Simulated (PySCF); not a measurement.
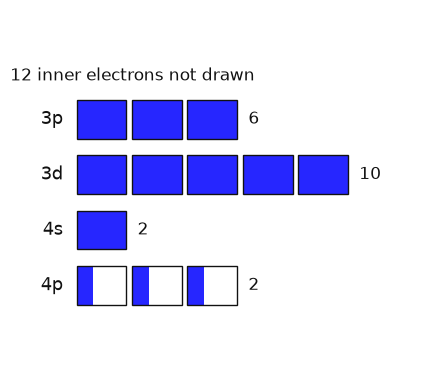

Figure 1. The outer shells of the nominal configuration: a box for each of the 2l + 1 orbitals, shaded by the share of the shell that is filled, with the electron count at the right.

# Br³⁺: atomic calculation

- system: Br³⁺, configuration 1s2 2s2 2p6 3s2 3p6 3d10 4s2 4p2, multiplicity 3.
- method: unrestricted wB97X-V, aug-cc-pVQZ-DK, spin-free X2C-1e, Gaussian nucleus (PySCF)

## Input file
```python
from pyscf import gto, scf, dft, mp, cc
import basis_set_exchange as bse
mol = gto.M(atom="Br 0 0 0", charge=3, spin=2, symmetry="D2h",
            basis=gto.basis.parse(bse.get_basis("aug-cc-pVQZ-DK", elements=["Br"], fmt="nwchem")),
            nucmod="G")
mf = dft.UKS(mol, xc="WB97X_V").sfx2c1e()
mf.irrep_nelec = {'Ag': (6, 6), 'B1g': (1, 1), 'B2g': (1, 1), 'B3g': (1, 1), 'B1u': (3, 2), 'B2u': (3, 2), 'B3u': (2, 2)}
mf.kernel()
```

The script is an equivalent of what the driver set up; the driver started from orbitals of its own, so the log can be shorter than this script's would be, and it computed the properties (radii, ⟨L²⟩, response) afterwards. It held the occupations shell by shell, which the script's counts by irreducible representation don't always enforce.

## Output (extracts)
```
damping factor = 0
level_shift factor = 0
DIIS = <class 'pyscf.scf.diis.CDIIS'>
diis_start_cycle = 1
diis_space = 10
diis_damp = 0
SCF conv_tol = 1e-09
SCF conv_tol_grad = None
number electrons alpha = 17  beta = 15
XC functionals = WB97X_V
    N. Mardirossian and M. Head-Gordon.,  Phys. Chem. Chem. Phys. 16, 9904-9924 (2014)
NLC functional = WB97X_V
cycle= 1 E= -2603.49697742382  delta_E= -0.00669  |g|= 0.0815  |ddm|= 0.767
cycle= 2 E= -2603.49743721688  delta_E= -0.00046  |g|= 0.0496  |ddm|= 0.351
cycle= 3 E= -2603.49768297305  delta_E= -0.000246  |g|= 0.00151  |ddm|= 0.111
cycle= 4 E= -2603.49768419834  delta_E= -1.23e-06  |g|= 0.000136  |ddm|= 0.00582
cycle= 5 E= -2603.49768421  delta_E= -1.17e-08  |g|= 5.49e-06  |ddm|= 0.000391
cycle= 6 E= -2603.49768421002  delta_E= -1.86e-11  |g|= 4.34e-07  |ddm|= 2.27e-05
converged SCF energy = -2603.49768421002  <S^2> = 2.0017778  2S+1 = 3.001185
```

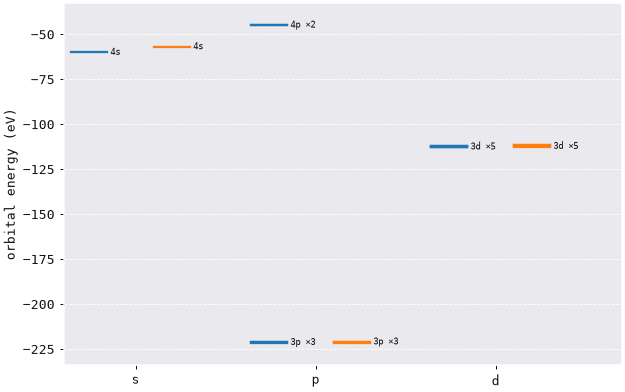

Figure 2. Orbital energies of the mean field, from the top down to −221.7 eV, by angular momentum, α spin at the left of each column and β at the right; ×n counts the orbitals under one label. The highest filled orbital is 4p α at −44.8 eV, the lowest empty one p α at −36.4 eV.

## Summary

| quantity | value |
| --- | --- |
| outcome | converged |
| total energy | −2603.4977 hartree |
| ⟨S²⟩ | 2.002 |
| ⟨L²⟩ | 2.01 |
| SCF iterations | 6 |
| hardware | 1 CPU thread, shared host |
| CPU time | 7.9 s (integrals apart) |
